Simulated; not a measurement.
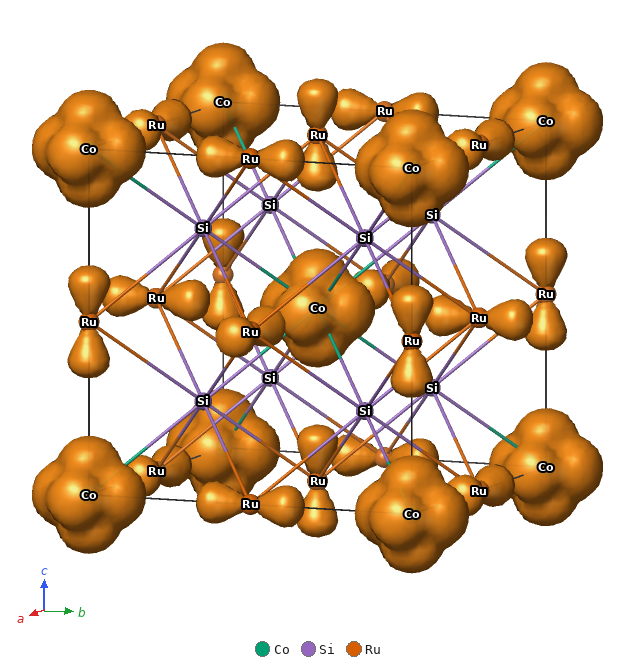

Figure. CoSi₄Ru₃. Isosurface of the magnetisation density (up minus down) at +0.03 e/Å³ (orange), seen slightly off an axis. Sticks mark near contacts.

Space group Im-3m; a structure generated by program, which may or may not match a known phase; changed on purpose from its base cell (volume × 1.06); computed pressure about −12 GPa in this cell; spin-polarised.

All numbers below come from DFT PBE, scalar-relativistic, plane waves, PAW.

The density is the valence pseudo-density of a PAW calculation; it isn't the true density close to the nuclei.

```
Co Si Ru
1.0
     5.93798    0.00000    0.00000
     0.00000    5.93798    0.00000
     0.00000    0.00000    5.93798
Co Si Ru
2 8 6
Direct
  0.00000 0.00000 0.00000
  0.50000 0.50000 0.50000
  0.25000 0.25000 0.25000
  0.75000 0.75000 0.75000
  0.25000 0.75000 0.25000
  0.75000 0.25000 0.75000
  0.75000 0.25000 0.25000
  0.25000 0.75000 0.75000
  0.25000 0.25000 0.75000
  0.75000 0.75000 0.25000
  0.00000 0.50000 0.00000
  0.50000 0.00000 0.50000
  0.50000 0.00000 0.00000
  0.00000 0.50000 0.50000
  0.00000 0.00000 0.50000
  0.50000 0.50000 0.00000
```

**Where is the spin, and how is it ordered?**

The largest spin moments sit on Co: +0.7 μB (×2) in one cell of 16 atoms: parallel main moments, as they must be, since the calculation's own cell holds one magnetic site. The cell of the calculation (8 atoms) carries 0.8 μB of net spin moment.

The PBE single point behind this (8 atoms in its input) took 61 s of wall time on one thread of Arm Neoverse V2, with a peak memory of 0.62 GiB. Command: `dft run input.yaml --threads 1 --pin off --max-ram 2560MiB --backend cpu --events-out ev --progress --plain --runs-dir out`. The host was shared, and the program was a development build.
